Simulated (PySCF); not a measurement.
Input file:

```
{"job": {"kind": "nmr", "xc": "PBE0", "basis": "pcSseg-1"}, "charge": 0, "multiplicity": 1}
Si     2.659533     1.028345    -0.084641
S      1.428342    -0.277068     1.114070
C     -0.072196    -0.329623     0.219007
C     -1.201562    -0.980759     0.617825
C     -2.259215    -0.857561    -0.309174
C     -1.928231    -0.119537    -1.396793
S     -0.301867     0.447771    -1.318140
H      1.979214     2.313467    -0.176700
H      2.837206     0.403843    -1.389152
H      3.870702     1.062888     0.715416
H     -1.262467    -1.524415     1.542324
H     -3.227587    -1.302319    -0.164699
H     -2.526260     0.135452    -2.248318
```

Run with:

```sh
OMP_NUM_THREADS=1 python probes_run.py task.json out
```

Geometry: GFN2-xTB.

All numbers below come from PySCF, PBE0/pcSseg-1, SCF density, gas phase, non-relativistic.

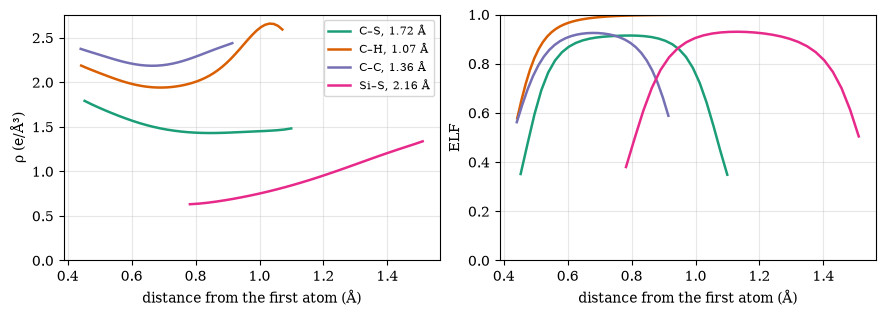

C4H6S2Si (SMILES [SiH3]Sc1cccs1). Electron density and ELF along straight lines between neighbouring atoms. The curves leave out the atomic cores.

Question: Compare the contacts.

Answer: C–S (1.72 Å): the density is about 1.4 e/Å³ at the midpoint; the ELF peaks at about 0.90 between the atoms (localised, covalent bonding).
C–H (1.07 Å): the density is about 2.1 e/Å³ at the midpoint; the ELF climbs to about 1 towards the hydrogen, as it does in any bond to H: a covalent bond by its length.
C–C (1.36 Å): ρ is about 2.2 e/Å³ halfway; the ELF peaks at about 0.95 between the atoms; localised, covalent bonding.
Si–S (2.16 Å): ρ is about 0.82 e/Å³ halfway; the ELF peaks at about 0.95 between the atoms (a covalent bond).

Timing: the PBE0/pcSseg-1 NMR shielding run behind this (13 atoms in its input) took 26 s on one thread of Arm Neoverse V2, with a peak memory of 0.75 GiB. The host was shared, so the time is rough.
